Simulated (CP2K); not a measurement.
# The C K edge of aminoethylene in the gas phase

Aminoethylene (C₂H₅N) as a free molecule: its C 1s excitations, computed by linear-response time-dependent DFT in CP2K (PBE with 45 % exact exchange, aug-cc-pVDZ basis) at a relaxed geometry; the core level is corrected by the GW2X method. Each line is drawn as a Gaussian of 0.4 eV full width. Dashed lines mark the ionisation thresholds.

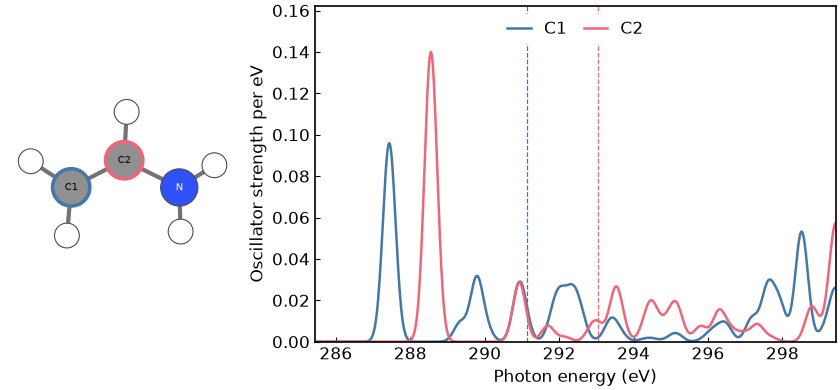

## Exercises

1. Which C atom has its first maximum at the lowest photon energy?
2. How far apart are the first maxima of C1 and C2?

## Answers

1. C1 (bonded to C and two H), at 287.4 eV.
2. 1.1 eV.

The level of C2 is the deepest: its ionisation energy, 293.0 eV, exceeds that of C1 by 1.9 eV. C 1s lines computed in this way lie anywhere from about right to 2.5 eV too high, depending on the molecule; vibrations are left out. Past the threshold the finite basis replaces the continuum by separate lines, which shouldn't be read one by one.

Cost of the run (CP2K, core-level spectrum, PBEh(45%), all-electron, C2H5N, 8 atoms, basis aug-cc-pVDZ): 14 s of wall time on 2 threads of Arm Neoverse V2, shared host.
